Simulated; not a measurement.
**Run report: CH₉ClSi₂, nudged elastic band**

The run: nudged elastic band of CH₉ClSi₂. Method and program: RKS PBE/def2-SVP.

It belongs to a series of runs on one base structure; here: band between the two ends.

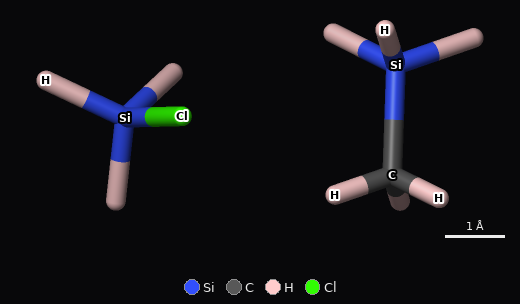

Figure 1. The starting structure (stick view, seen at a tilt).

## Input file
```yaml
crystal:
  periodic: [false, false, false]
  atoms:
    - { symbol: Si, position_ang: [-1.14207, 1.612081, 0.306901] }
    - { symbol: C, position_ang: [-0.743816, 1.1198, -1.475859] }
    - { symbol: H, position_ang: [-1.250012, 0.395123, 1.191073] }
    - { symbol: H, position_ang: [-2.459009, 2.344817, 0.370456] }
    - { symbol: H, position_ang: [-0.078277, 2.516381, 0.87281] }
    - { symbol: Si, position_ang: [1.480298, -2.326105, 0.876405] }
    - { symbol: Cl, position_ang: [2.274322, -0.42781, 0.519099] }
    - { symbol: H, position_ang: [2.345844, -3.024888, 1.883055] }
    - { symbol: H, position_ang: [0.084822, -2.174372, 1.40383] }
    - { symbol: H, position_ang: [1.469309, -3.09345, -0.41274] }
    - { symbol: H, position_ang: [-1.527639, 0.451723, -1.888401] }
    - { symbol: H, position_ang: [-0.682586, 2.016777, -2.12563] }
    - { symbol: H, position_ang: [0.229011, 0.590125, -1.520995] }
basis:
  gaussian: { orbitals: def2-SVP }
hamiltonian:
  xc: pbe
neb:
  order_check: false
  images: 5
  f_tol: 0.05
  max_iterations: 60
  final_atoms:
    - { symbol: Si, position_ang: [-0.55863882, 2.2224718, 1.81291977] }
    - { symbol: C, position_ang: [0.10283272, -0.75491202, -1.86805735] }
    - { symbol: H, position_ang: [-0.29777858, 2.94479871, 3.10199535] }
    - { symbol: H, position_ang: [-1.31366001, 0.9527941, 2.07023724] }
    - { symbol: H, position_ang: [-1.32893654, 3.10651057, 0.87649196] }
    - { symbol: Si, position_ang: [0.43650626, -1.91952132, -0.41483228] }
    - { symbol: Cl, position_ang: [1.27627222, 1.75003818, 0.93342114] }
    - { symbol: H, position_ang: [-0.39602799, -1.53633001, 0.78300989] }
    - { symbol: H, position_ang: [0.08671163, -3.34014088, -0.78068203] }
    - { symbol: H, position_ang: [1.88858588, -1.88603274, -0.01372567] }
    - { symbol: H, position_ang: [-0.96743478, -0.78130487, -2.15751579] }
    - { symbol: H, position_ang: [0.36601532, 0.28560294, -1.59051748] }
    - { symbol: H, position_ang: [0.70574968, -1.04377246, -2.75274076] }
  initial_path:
    images:
      - { positions_ang: [[-1.14207, 1.612081, 0.306901], [-0.743816, 1.1198, -1.475859], [-1.250012, 0.395123, 1.191073], [-2.459009, 2.344817, 0.370456], [-0.078277, 2.516381, 0.87281], [1.480298, -2.326105, 0.876405], [2.274322, -0.42781, 0.519099], [2.345844, -3.024888, 1.883055], [0.084822, -2.174372, 1.40383], [1.469309, -3.09345, -0.41274], [-1.527639, 0.451723, -1.888401], [-0.682586, 2.016777, -2.12563], [0.229011, 0.590125, -1.520995]] }
      - { positions_ang: [[-0.90281828, 1.51010696, 0.46190029], [-0.62243727, 0.78057732, -1.33053702], [-0.97886478, 0.51283797, 1.49865435], [-2.2643621, 2.06289286, 0.42000997], [0.0021105, 2.54716842, 0.75376924], [1.18544691, -2.03419762, 0.62801824], [2.16523506, -0.10469212, 0.6037386], [1.71365085, -2.55371391, 1.7776743], [-0.09127681, -2.24204159, 0.80906852], [1.58584577, -2.68831776, -0.45081621], [-1.48400603, 0.22525419, -1.66820587], [-0.54972633, 1.71842094, -1.8947507], [0.2413995, 0.26590634, -1.60851969]] }
      - { positions_ang: [[-0.66356656, 1.40813291, 0.61689957], [-0.50105853, 0.44135464, -1.18521505], [-0.70771756, 0.63055294, 1.8062357], [-2.0697152, 1.78096872, 0.46956394], [0.082498, 2.57795584, 0.63472849], [0.89059582, -1.74229025, 0.37963148], [2.05614811, 0.21842576, 0.68837819], [1.08145771, -2.08253981, 1.67229359], [-0.26737562, -2.30971118, 0.21430704], [1.70238253, -2.28318551, -0.48889242], [-1.44037305, -0.00121463, -1.44801075], [-0.41686665, 1.42006489, -1.66387141], [0.25378801, -0.05831232, -1.69604437]] }
      - { positions_ang: [[-0.42431484, 1.30615887, 0.77189886], [-0.3796798, 0.10213196, -1.03989307], [-0.43657034, 0.74826791, 2.11381705], [-1.87506831, 1.49904458, 0.51911791], [0.16288549, 2.60874326, 0.51568773], [0.59574473, -1.45038287, 0.13124472], [1.94706117, 0.54154364, 0.77301779], [0.44926456, -1.61136572, 1.56691289], [-0.44347443, -2.37738077, -0.38045445], [1.8189193, -1.87805327, -0.52696863], [-1.39674008, -0.22768344, -1.22781562], [-0.28400698, 1.12170883, -1.43299211], [0.26617651, -0.38253098, -1.78356906]] }
      - { positions_ang: [[-0.4690895, 1.61159651, 1.11890583], [-0.21884229, -0.18354937, -1.31594783], [-0.39030642, 1.48044484, 2.44320982], [-1.68793221, 1.31696108, 1.03615769], [-0.33438852, 2.7746657, 0.63595581], [0.54266524, -1.60676236, -0.05078095], [1.72346485, 0.94437515, 0.82648557], [0.16750038, -1.58635382, 1.30561189], [-0.26674574, -2.69830081, -0.51386364], [1.84214149, -1.88071309, -0.35588765], [-1.25363831, -0.41222391, -1.53771568], [-0.06733288, 0.84300687, -1.48550057], [0.4127009, -0.6029448, -2.10662629]] }
      - { positions_ang: [[-0.51386416, 1.91703416, 1.4659128], [-0.05800479, -0.4692307, -1.59200259], [-0.3440425, 2.21262178, 2.77260259], [-1.50079611, 1.13487759, 1.55319746], [-0.83166253, 2.94058813, 0.75622388], [0.48958575, -1.76314184, -0.23280661], [1.49986853, 1.34720667, 0.87995335], [-0.1142638, -1.56134191, 1.04431089], [-0.09001706, -3.01922084, -0.64727283], [1.86536369, -1.88337291, -0.18480666], [-1.11053655, -0.59676439, -1.84761573], [0.14934122, 0.5643049, -1.53800902], [0.55922529, -0.82335863, -2.42968352]] }
      - { positions_ang: [[-0.55863882, 2.2224718, 1.81291977], [0.10283272, -0.75491202, -1.86805735], [-0.29777858, 2.94479871, 3.10199535], [-1.31366001, 0.9527941, 2.07023724], [-1.32893654, 3.10651057, 0.87649196], [0.43650626, -1.91952132, -0.41483228], [1.27627222, 1.75003818, 0.93342114], [-0.39602799, -1.53633001, 0.78300989], [0.08671163, -3.34014088, -0.78068203], [1.88858588, -1.88603274, -0.01372567], [-0.96743478, -0.78130487, -2.15751579], [0.36601532, 0.28560294, -1.59051748], [0.70574968, -1.04377246, -2.75274076]] }
```

Machine: 2 threads of Arm Neoverse V2, 24 GiB of memory available, shared host.

Launch command:
```bash
dft run input.yaml --threads 2 --pin off --max-ram 3072MiB --backend cpu --events-out ev --progress --plain --runs-dir out
```

## Output
```
Engine: dft, aarch64-unknown-linux-gnu
Functional definition: PBE
  parameter kappa = 0.804
  parameter beta = 0.06672455060314922
  exchange = pbe_x(kappa = kappa, mu = beta*pi^2/3)
  correlation = pbe_c(beta = beta)
1267 factors; their error is unknown
mean field evaluation 1: about -29430.7201 eV, gradient 5.1e1 eV
mean field evaluation 2: about -29422.6521 eV, gradient 6.9e1 eV
mean field evaluation 4: about -29437.3961 eV, gradient 1.3e0 eV
mean field evaluation 8: about -29437.4036 eV, gradient 3.2e-2 eV
mean field evaluation 16: about -29437.3159 eV, gradient 2.0e-5 eV
mean field -29437.31589299 eV, -1081.8014057382 hartree, gradient 2.0e-5 eV, S^2 0.000000; 0 other end points of the search recorded, 0 dependent functions left out
the calculation of the forces begins
reference -29437.31593655 eV, -1081.8014073388 hartree; 30, 30 occupied and 83, 83 virtual orbitals, 1267 factors
1267 factors; their error is unknown
mean field evaluation 32: about -29437.3161 eV, gradient 7.1e-5 eV
mean field -29437.31610187 eV, -1081.8014134140 hartree, gradient 7.1e-5 eV, S^2 0.000000; 0 other end points of the search recorded, 0 dependent functions left out
[... from here on the field's lines of each further geometry are left out, up to the last ...]
NEB iter   1: max|band force component| = 7.420e0 eV/Å  barrier→ = 4.1852 eV  barrier← = 4.1854 eV  Δτ_max = 0.1954 Å  (182 SCF iters)
NEB iter   2: max|band force component| = 3.124e0 eV/Å  barrier→ = 2.6726 eV  barrier← = 2.6728 eV  Δτ_max = 0.1995 Å  (132 SCF iters)
NEB iter   3: max|band force component| = 9.768e-1 eV/Å  barrier→ = 2.6272 eV  barrier← = 2.6274 eV  Δτ_max = 0.1993 Å  (134 SCF iters)
NEB iter   4: max|band force component| = 3.343e-1 eV/Å  barrier→ = 2.6016 eV  barrier← = 2.6018 eV  CI = image 3  Δτ_max = 0.1239 Å  (130 SCF iters)
NEB iter   5: max|band force component| = 1.745e-1 eV/Å  barrier→ = 2.5984 eV  barrier← = 2.5986 eV  CI = image 3  Δτ_max = 0.0906 Å  (137 SCF iters)
NEB iter   6: max|band force component| = 1.695e-1 eV/Å  barrier→ = 2.5963 eV  barrier← = 2.5965 eV  CI = image 3  Δτ_max = 0.0903 Å  (136 SCF iters)
NEB iter   7: max|band force component| = 1.111e-1 eV/Å  barrier→ = 2.5963 eV  barrier← = 2.5965 eV  CI = image 3  Δτ_max = 0.0782 Å  (136 SCF iters)
NEB iter   8: max|band force component| = 9.744e-2 eV/Å  barrier→ = 2.5960 eV  barrier← = 2.5962 eV  CI = image 3  Δτ_max = 0.0665 Å  (137 SCF iters)
NEB iter   9: max|band force component| = 5.947e-2 eV/Å  barrier→ = 2.5959 eV  barrier← = 2.5961 eV  CI = image 3  Δτ_max = 0.0688 Å  (131 SCF iters)
the calculation of the forces begins
reference -29437.30984326 eV, -1081.8011834144 hartree; 30, 30 occupied and 83, 83 virtual orbitals, 1267 factors
1267 factors; their error is unknown
mean field evaluation 512: about -29434.7998 eV, gradient 1.5e0 eV
mean field -29434.72005097 eV, -1081.7060103035 hartree, gradient 2.0e-5 eV, S^2 0.000000; 1 other end points of the search recorded, 0 dependent functions left out
the calculation of the forces begins
reference -29434.72008884 eV, -1081.7060116950 hartree; 30, 30 occupied and 83, 83 virtual orbitals, 1267 factors
NEB iter  10: max|band force component| = 4.847e-2 eV/Å  barrier→ = 2.5958 eV  barrier← = 2.5961 eV  CI = image 3  Δτ_max = 0.0000 Å  (258 SCF iters)
```

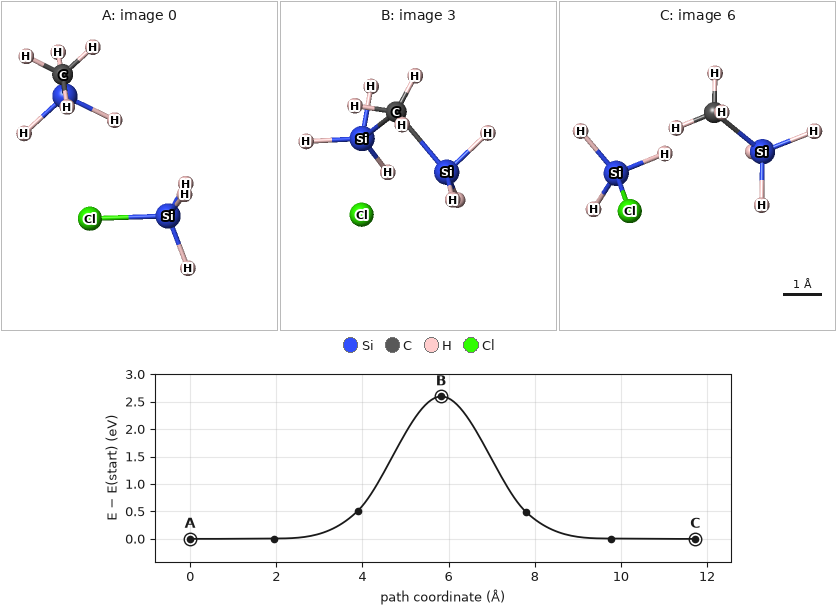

Figure 2. Images of the last band (counted from 0; ball-and-stick, seen at a tilt) above the energy along the path; the line is a cubic interpolation that uses the forces. The highest image is number 3, 2.596 eV above the start and 2.596 eV above the end (the climbing image); start and end have the same energy. The path is 11.73 Å long. The band converged in 10 iterations.

```
Total energy: -29434.72008884 eV, -1081.7060116950 hartree
Atom 0 at    -0.442010     1.262787     0.748883 Å, force    -0.007675     0.006409     0.004680 eV/Å
Atom 1 at    -0.374971     0.093881    -0.995933 Å, force     0.000201     0.003376    -0.010659 eV/Å
Atom 2 at    -0.365504     0.690612     2.128869 Å, force     0.001041     0.001061    -0.004576 eV/Å
Atom 3 at    -1.937900     1.380390     0.494589 Å, force     0.003851    -0.000798     0.001147 eV/Å
Atom 4 at     0.051497     2.662592     0.542286 Å, force    -0.002009    -0.005589     0.001120 eV/Å
Atom 5 at     0.552142    -1.426098     0.123749 Å, force     0.000668     0.001176    -0.001297 eV/Å
Atom 6 at     2.009043     0.606211     0.581303 Å, force     0.003327    -0.002514     0.000434 eV/Å
Atom 7 at     0.453357    -1.529205     1.612589 Å, force     0.001305     0.000155    -0.001289 eV/Å
Atom 8 at    -0.564814    -2.333160    -0.371362 Å, force     0.000763     0.000872     0.001637 eV/Å
Atom 9 at     1.771341    -1.991379    -0.538875 Å, force    -0.001990     0.000608     0.000699 eV/Å
Atom 10 at    -1.386496    -0.205152    -1.321578 Å, force    -0.000683    -0.000846     0.001175 eV/Å
Atom 11 at    -0.161513     1.145527    -1.327562 Å, force     0.001593    -0.003084     0.001782 eV/Å
Atom 12 at     0.396025    -0.356806    -1.676954 Å, force    -0.000393    -0.000825     0.005148 eV/Å
Dipole moment:    -0.383210    -0.049470    -0.400724 e Å
this run last wrote the band of iteration 10 to [file]
```

## The last band as extended XYZ (Å, eV, eV/Å)
```
13
Properties=species:S:1:pos:R:3:forces:R:3 image=0 energy=-29437.31589
Si   -1.1421    1.6121    0.3069    0.0018  -0.0042   0.0062
C    -0.7438    1.1198   -1.4759   -0.0132   0.0099  -0.0153
H    -1.2500    0.3951    1.1911   -0.0002   0.0176  -0.0126
H    -2.4590    2.3448    0.3705    0.0147  -0.0095   0.0031
H    -0.0783    2.5164    0.8728   -0.0166  -0.0136  -0.0109
Si    1.4803   -2.3261    0.8764    0.0052   0.0128   0.0015
Cl    2.2743   -0.4278    0.5191   -0.0057  -0.0165   0.0019
H     2.3458   -3.0249    1.8831   -0.0052   0.0055  -0.0067
H     0.0848   -2.1744    1.4038    0.0052  -0.0026   0.0007
H     1.4693   -3.0934   -0.4127    0.0010  -0.0015   0.0031
H    -1.5276    0.4517   -1.8884    0.0158   0.0120   0.0149
H    -0.6826    2.0168   -2.1256    0.0058  -0.0163   0.0097
H     0.2290    0.5901   -1.5210   -0.0086   0.0063   0.0047
13
Properties=species:S:1:pos:R:3:forces:R:3 image=1 energy=-29437.30983
Si   -1.0338    1.6611    0.4121   -0.0076  -0.0006   0.0049
C    -0.7718    0.8974   -1.2984   -0.0007  -0.0057  -0.0104
H    -0.9119    0.6204    1.4944   -0.0037   0.0026  -0.0034
H    -2.4100    2.2686    0.5128    0.0054  -0.0008  -0.0005
H    -0.0239    2.7448    0.6784   -0.0009   0.0004   0.0021
Si    1.3986   -2.1952    0.6292    0.0350   0.0056   0.0336
Cl    2.3816   -0.3548    0.6805   -0.0055  -0.0058  -0.0124
H     1.4612   -2.8170    1.9913    0.0055  -0.0023   0.0169
H    -0.0251   -1.9686    0.2276   -0.0472   0.0055  -0.0130
H     2.0834   -3.0766   -0.3698    0.0207  -0.0221  -0.0218
H    -1.4964    0.0785   -1.4828    0.0026   0.0072   0.0009
H    -0.9049    1.6581   -2.0938    0.0062   0.0028   0.0012
H     0.2533    0.4834   -1.3815   -0.0099   0.0133   0.0019
13
Properties=species:S:1:pos:R:3:forces:R:3 image=2 energy=-29436.80887
Si   -0.7512    1.3466    0.5503   -0.1332   0.0367  -0.0874
C    -0.6034    0.5676   -1.1835   -0.1048   0.1979  -0.0702
H    -0.4573    0.4978    1.7653   -0.0512  -0.0800  -0.1678
H    -2.2022    1.7165    0.6563   -0.1258   0.1478   0.0652
H     0.0750    2.6003    0.6356   -0.0011  -0.0280   0.0345
Si    1.0596   -1.7229    0.4580    0.2245  -0.1361   0.1428
Cl    2.1540    0.0825    0.4609    0.0613  -0.2317  -0.0521
H     0.7829   -2.0246    1.8911    0.1496  -0.2124   0.1276
H    -0.2580   -1.8002   -0.2629    0.1598   0.2380   0.0612
H     1.9805   -2.6470   -0.2639    0.0955  -0.2839   0.1413
H    -1.4870   -0.0590   -1.4129   -0.0431   0.0598  -0.0469
H    -0.6010    1.4440   -1.8554   -0.2011   0.1383  -0.2540
H     0.3082   -0.0015   -1.4389   -0.0304   0.1536   0.1058
13
Properties=species:S:1:pos:R:3:forces:R:3 image=3 energy=-29434.72005
Si   -0.4420    1.2628    0.7489   -0.0077   0.0064   0.0047
C    -0.3750    0.0939   -0.9959    0.0002   0.0034  -0.0107
H    -0.3655    0.6906    2.1289    0.0010   0.0011  -0.0046
H    -1.9379    1.3804    0.4946    0.0039  -0.0008   0.0011
H     0.0515    2.6626    0.5423   -0.0020  -0.0056   0.0011
Si    0.5521   -1.4261    0.1237    0.0007   0.0012  -0.0013
Cl    2.0090    0.6062    0.5813    0.0033  -0.0025   0.0004
H     0.4534   -1.5292    1.6126    0.0013   0.0002  -0.0013
H    -0.5648   -2.3332   -0.3714    0.0008   0.0009   0.0016
H     1.7713   -1.9914   -0.5389   -0.0020   0.0006   0.0007
H    -1.3865   -0.2052   -1.3216   -0.0007  -0.0008   0.0012
H    -0.1615    1.1455   -1.3276    0.0016  -0.0031   0.0018
H     0.3960   -0.3568   -1.6770   -0.0004  -0.0008   0.0051
13
Properties=species:S:1:pos:R:3:forces:R:3 image=4 energy=-29436.82324
Si   -0.2997    1.6628    1.2110    0.1106   0.1818   0.2094
C    -0.2304   -0.3382   -1.3909    0.0507  -0.1630  -0.1331
H    -0.5020    1.1491    2.5949   -0.0176   0.1839   0.2223
H    -1.4150    1.1064    0.3716    0.2646  -0.0768  -0.0147
H    -0.3390    3.1414    1.0272   -0.0997   0.2040   0.2439
Si    0.4150   -1.5816   -0.0972   -0.0918  -0.0709  -0.1221
Cl    1.7017    1.2049    0.7224   -0.1104   0.2048   0.0423
H     0.2334   -1.2729    1.3704   -0.1125   0.0811  -0.1268
H    -0.3913   -2.8216   -0.3528    0.0128  -0.2028  -0.0129
H     1.8660   -1.8904   -0.3413   -0.0065   0.0052   0.0396
H    -1.3275   -0.4265   -1.5111    0.0019  -0.0488  -0.0736
H     0.0278    0.7302   -1.2793    0.0894  -0.1651   0.0407
H     0.2611   -0.6633   -2.3248   -0.0914  -0.1333  -0.3152
13
Properties=species:S:1:pos:R:3:forces:R:3 image=5 energy=-29437.30980
Si   -0.4584    2.1393    1.5479    0.0389   0.0084   0.0399
C    -0.0991   -0.6523   -1.6299    0.0014   0.0029  -0.0044
H    -0.6513    2.1392    3.0343    0.0034   0.0009   0.0127
H    -1.3580    1.1290    0.9082   -0.0343  -0.0339  -0.0212
H    -0.7347    3.5030    0.9934   -0.0059   0.0375  -0.0103
Si    0.4876   -1.9093   -0.3438   -0.0085  -0.0062   0.0026
Cl    1.5224    1.6356    1.1246   -0.0098   0.0033  -0.0109
H    -0.0117   -1.5504    1.0314   -0.0006  -0.0024  -0.0040
H    -0.0320   -3.2850   -0.6757    0.0024   0.0039   0.0003
H     1.9905   -1.9747   -0.3023    0.0030  -0.0025   0.0014
H    -1.2053   -0.5770   -1.6363    0.0039  -0.0021  -0.0012
H     0.3196    0.3494   -1.4052    0.0002  -0.0129  -0.0057
H     0.2306   -0.9466   -2.6466    0.0059   0.0031   0.0008
13
Properties=species:S:1:pos:R:3:forces:R:3 image=6 energy=-29437.31610
Si   -0.5586    2.2225    1.8129    0.0196   0.0031  -0.0028
C     0.1028   -0.7549   -1.8681   -0.0034  -0.0100   0.0090
H    -0.2978    2.9448    3.1020   -0.0022  -0.0077  -0.0113
H    -1.3137    0.9528    2.0702    0.0026   0.0027  -0.0002
H    -1.3289    3.1065    0.8765    0.0035  -0.0050   0.0048
Si    0.4365   -1.9195   -0.4148    0.0074   0.0071   0.0099
Cl    1.2763    1.7500    0.9334   -0.0228   0.0064   0.0097
H    -0.3960   -1.5363    0.7830    0.0124  -0.0058  -0.0182
H     0.0867   -3.3401   -0.7807    0.0030   0.0117   0.0030
H     1.8886   -1.8860   -0.0137   -0.0264  -0.0011  -0.0069
H    -0.9674   -0.7813   -2.1575    0.0109   0.0014   0.0002
H     0.3660    0.2856   -1.5905   -0.0012  -0.0078  -0.0058
H     0.7057   -1.0438   -2.7527   -0.0034   0.0050   0.0087
```

## Results in brief

- outcome: converged
- highest image above the start: 2.596 eV
- highest image above the end: 2.596 eV
- wall time: 97 s (CPU time 3.2 min)
- peak memory: 0.15 GiB

## Remarks

Whether the highest image is a saddle point, and of what order, was not checked.
